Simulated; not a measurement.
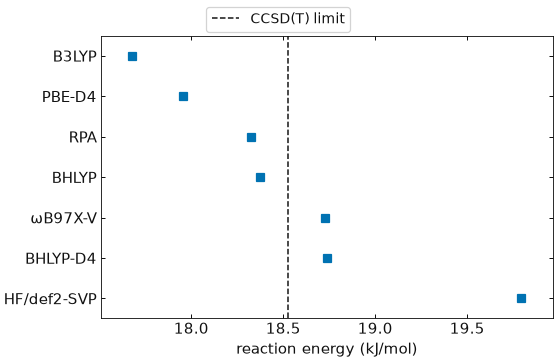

Electronic reaction energy of SnNH₂Cl ([NH2][Sn][Cl]) [singlet] + SnH₂O₂ ([OH][Sn][OH]) [singlet] → SnNH₃O ([NH2][Sn][OH]) [singlet] + SnHOCl ([OH][Sn][Cl]) [singlet] (SMILES in brackets) at several levels (functionals in def2-TZVPP unless a basis is named), isolated molecules at PBE0-D4 triple-zeta geometries, minima by their frequencies, no zero-point or thermal terms. The line is frozen-core CCSD(T) at the basis limit (MP2 extrapolated from triple and quadruple zeta, plus CCSD(T) less MP2 in a smaller set). RPA holds a correlation term that converges slowly with the basis, so part of the distance to the limit is basis error. No dispersion term is added to B3LYP and BHLYP. The distance of HF/def2-SVP to the limit includes basis error. Core potentials past Kr.

What range do the values span, the line included?

From 17.7 kJ/mol (B3LYP) to 19.8 kJ/mol (HF/def2-SVP).

Give the values.

```tsv
level	kJ/mol	less CCSD(T) limit
B3LYP	17.7	−0.8
PBE-D4	18.0	−0.6
RPA	18.3	−0.2
BHLYP	18.4	−0.2
ωB97X-V	18.7	0.2
BHLYP-D4	18.7	0.2
HF/def2-SVP	19.8	1.3
CCSD(T) limit	18.5	0.0
```

Caveats: outer-core shells are correlated without core-valence functions, which makes the correlated values less sure; spin-orbit coupling is left out, and with Sn it can shift these values.
